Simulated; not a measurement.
## Electronic structure of FH4NO2Si in real space

The calculation's input:

```
crystal:
  periodic: [false, false, false]
  atoms:
    - {symbol: F, position_ang: [1.053424, 0.761268, 1.871348]}
    - {symbol: "N", position_ang: [-0.522273, -1.043168, 0.870139]}
    - {symbol: O, position_ang: [0.990075, 0.621693, -0.890642]}
    - {symbol: O, position_ang: [2.146243, -1.330179, 0.784912]}
    - {symbol: Si, position_ang: [1.130036, -0.052037, 0.477657]}
    - {symbol: H, position_ang: [-0.939787, -1.344722, -0.011774]}
    - {symbol: H, position_ang: [-0.332858, -1.864949, 1.447445]}
    - {symbol: H, position_ang: [-1.192270, -0.444728, 1.356177]}
    - {symbol: H, position_ang: [2.812270, -1.434594, 0.090456]}
basis:
  gaussian:
    orbitals: def2-TZVPD
total_charge: 0
hamiltonian:
  xc: pbe0
output:
  forces: true
  orbitals: {seedname: orbitals}
```

Command:

```sh
dft run input.yaml --threads 1 --pin off --max-ram 2610MiB --events-out events.jsonl --progress --plain --runs-dir runs
```

Geometry: B3LYP/6-31G*.

All numbers below come from an electronic-structure code, isolated molecule in a Gaussian basis; Kohn-Sham density functional theory, functional PBE0.

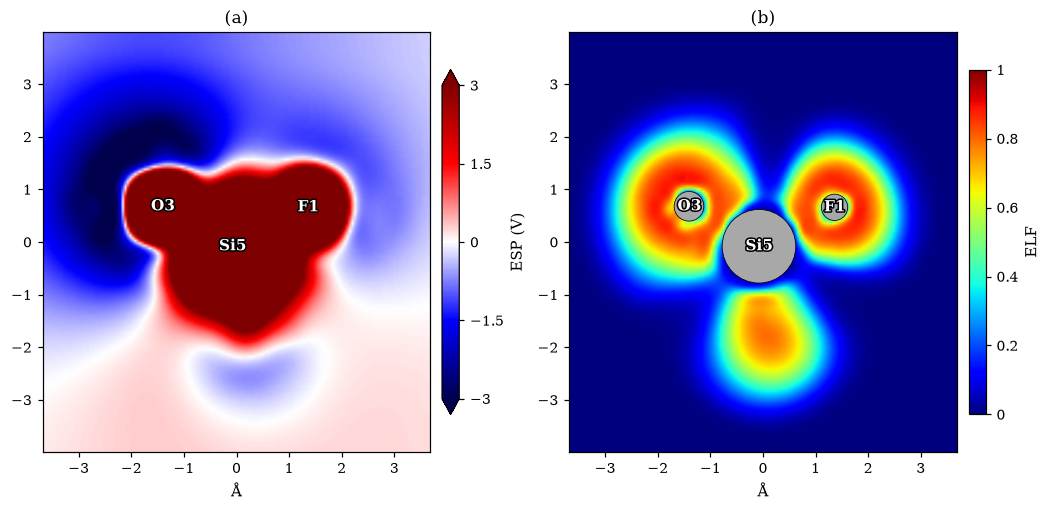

Figure 1. (a) electrostatic potential; (b) electron localisation function on the plane of atoms F1, Si5 and O3. Grey discs cover the atomic cores in the ELF map.

What does the map show?

- The section cuts through F, O and Si sites.
- Si–O (1.53 Å): the ELF peaks at about 0.85 between the atoms (a polar covalent bond).
- Si–F (1.62 Å): the ELF peaks at about 0.85 in the valence shell of F, 0.6 Å from its nucleus, and is about 0.50 at the midpoint.
- The ELF also peaks beside O3 and F1, away from the bonds: lone-pair regions.
- In this plane, outside the dense part of the molecule, the potential is most negative (−3.4 V) near O3.

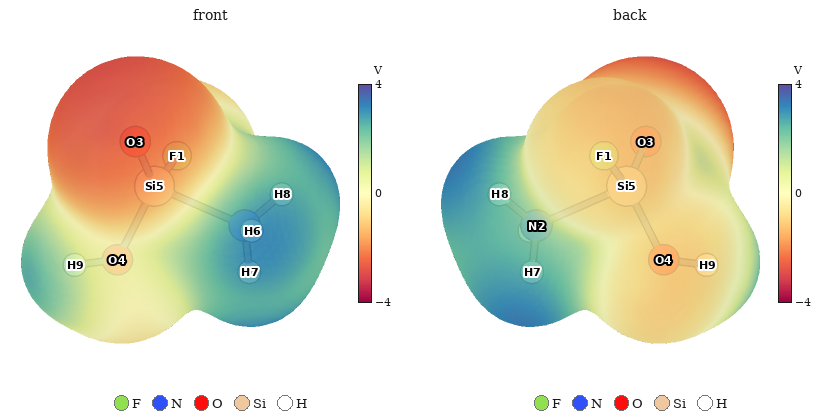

Figure 2. The molecular electrostatic potential painted on the density surface at 0.002 e/bohr³, seen from the front and from behind; red is negative and blue positive.

Describe the electrostatic potential map.

The most negative region (about −2.8 V) lies over O3, the most positive (about +3.3 V) over H7 and H8. O3 is a likely acceptor of a hydrogen bond.

What dipole moment does the calculation give?

Its dipole moment is 6.49 D.

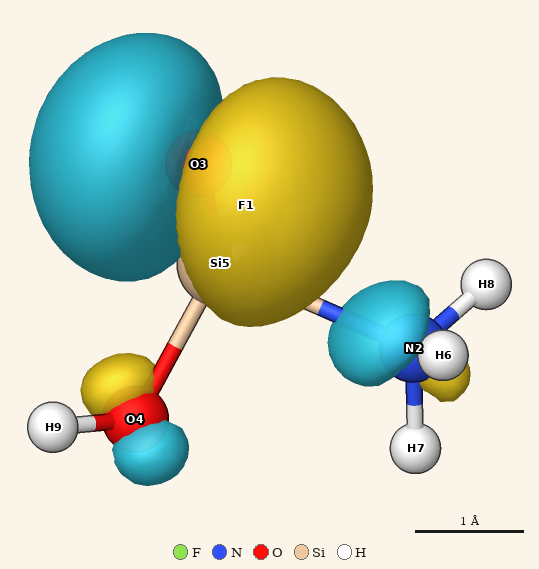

Figure 3. The HOMO−1 at ±0.1 Å⁻³ᐟ² (yellow and cyan are the two phases), seen across its widest extent.

Describe this orbital and give its energy.

Its weight (Hirshfeld) is mainly on O3 (about 75 %) and Si5 (about 20 %). Its energy is −7.46 eV.

Time and hardware: the run behind this (9 atoms in its input) took 9.9 s (wall time) on one thread of Intel Xeon Platinum 8488C (Sapphire Rapids). The host was shared with other jobs. The program was a development build.
